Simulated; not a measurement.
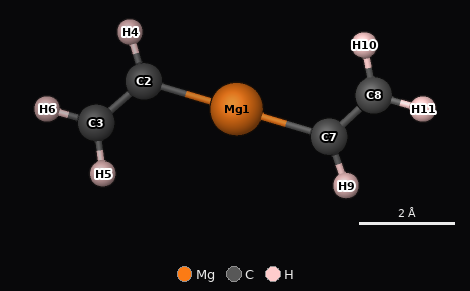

The input geometry of the first run (ball-and-stick view, seen at a tilt; atoms are numbered from 1 in the order of the input). Sticks mark near contacts.

# What a change does: single-point calculation on C$_{4}$H$_{6}$Mg

System: C$_{4}$H$_{6}$Mg (Mg(vinyl)2).
Method of the first run: RKS PBE-D4/def2-TZVP.

The geometry comes from this level: PBE0-D4/def2-SVP. Text and figures count atoms from 1; the logs count them from 0 in places.

**Input file, the first run**
```yaml
crystal:
  periodic: [false, false, false]
  atoms:
    - {symbol: Mg, position_ang: [-0.085592, -0.051362, -0.007208]}
    - {symbol: C, position_ang: [-0.237480, -0.004771, 2.069387]}
    - {symbol: C, position_ang: [0.397233, -0.892362, 2.855404]}
    - {symbol: H, position_ang: [-0.839605, 0.737578, 2.618619]}
    - {symbol: H, position_ang: [1.036202, -1.693832, 2.456696]}
    - {symbol: H, position_ang: [0.324784, -0.883480, 3.953555]}
    - {symbol: C, position_ang: [0.072393, -0.089688, -2.083112]}
    - {symbol: C, position_ang: [-0.265877, 0.965910, -2.844582]}
    - {symbol: H, position_ang: [0.431219, -0.962768, -2.652313]}
    - {symbol: H, position_ang: [-0.640606, 1.910416, -2.423755]}
    - {symbol: H, position_ang: [-0.192672, 0.964359, -3.942680]}
basis:
  gaussian: {orbitals: def2-TZVP, initial_orbitals: start.molden}
hamiltonian: {xc: pbe, dispersion: d4}
scf: {omitted_lower_state_checks: [starts]}
output: {orbitals: {seedname: orbitals}}
```

Launched with:
```bash
dft run in.yaml --threads 4 --pin off --events-out ev --progress --plain --max-ram 3916MiB
```

Hardware: 4 threads of AMD EPYC, 63 GiB of memory available, shared host.

**Output (the first run)**
```
Functional definition: PBE
  parameter kappa = 0.804
  parameter beta = 0.06672455060314922
  exchange = pbe_x(kappa = kappa, mu = beta*pi^2/3)
  correlation = pbe_c(beta = beta)
these checks for a lower state are left out or cut short: starts
1272 factors; their error is unknown
mean field evaluation 1: about -9680.3289 eV, gradient 8.6e0 eV
mean field evaluation 2: about -9680.4190 eV, gradient 9.9e-2 eV
mean field evaluation 4: about -9680.3749 eV, gradient 4.8e-4 eV
mean field -9680.37486658 eV, -355.7472147530 hartree, gradient 2.5e-5 eV, S^2 0.000000; 0 other end points of the search recorded, 0 dependent functions left out
reference -9680.37492543 eV, -355.7472169159 hartree; 21, 21 occupied and 171, 171 virtual orbitals, 1272 factors
Total energy: -9680.54536830 eV, -355.7534805757 hartree
Checks for a lower state left out: starts
```

The input of the second run differs as follows (lines with − go, lines with + come):
```diff
+magnetization: {spin_polarized: true, initial_magnetization: 2}
```

How does the second run compare with the first run?

With the same method and basis, the second run lies 90.5 kcal/mol higher. The HOMO goes from −5.56 to −2.10 eV. The LUMO goes from −1.46 to −5.88 eV. Where the LUMO lies below the HOMO, the two belong to different spins, or the levels aren't filled from the bottom.

**Output (the second run)**
```
Functional definition: PBE
  parameter kappa = 0.804
  parameter beta = 0.06672455060314922
  exchange = pbe_x(kappa = kappa, mu = beta*pi^2/3)
  correlation = pbe_c(beta = beta)
these checks for a lower state are left out or cut short: starts
1272 factors; their error is unknown
mean field evaluation 1: about -9676.1411 eV, gradient 6.0e0 eV
mean field evaluation 2: about -9676.2359 eV, gradient 1.6e-1 eV
mean field evaluation 4: about -9676.1468 eV, gradient 3.2e0 eV
mean field evaluation 8: about -9676.3906 eV, gradient 7.6e-1 eV
mean field evaluation 16: about -9676.4495 eV, gradient 2.1e-5 eV
mean field -9676.44951529 eV, -355.6029607538 hartree, gradient 6.4e-6 eV, S^2 2.003782; 0 other end points of the search recorded, 0 dependent functions left out
reference -9676.44956751 eV, -355.6029626729 hartree; 22, 20 occupied and 170, 172 virtual orbitals, 1272 factors
Total energy: -9676.62001038 eV, -355.6092263328 hartree
Checks for a lower state left out: starts
```

**The two runs side by side**

```csv
quantity,the first run,the second run
outcome,converged,converged
total energy (hartree),−355.753481,−355.609226
HOMO (eV),−5.56,−2.10
LUMO (eV),−1.46,−5.88
basis functions,192,192
⟨S²⟩,–,2.004
wall time (shared host),1.8 s,7 s
```
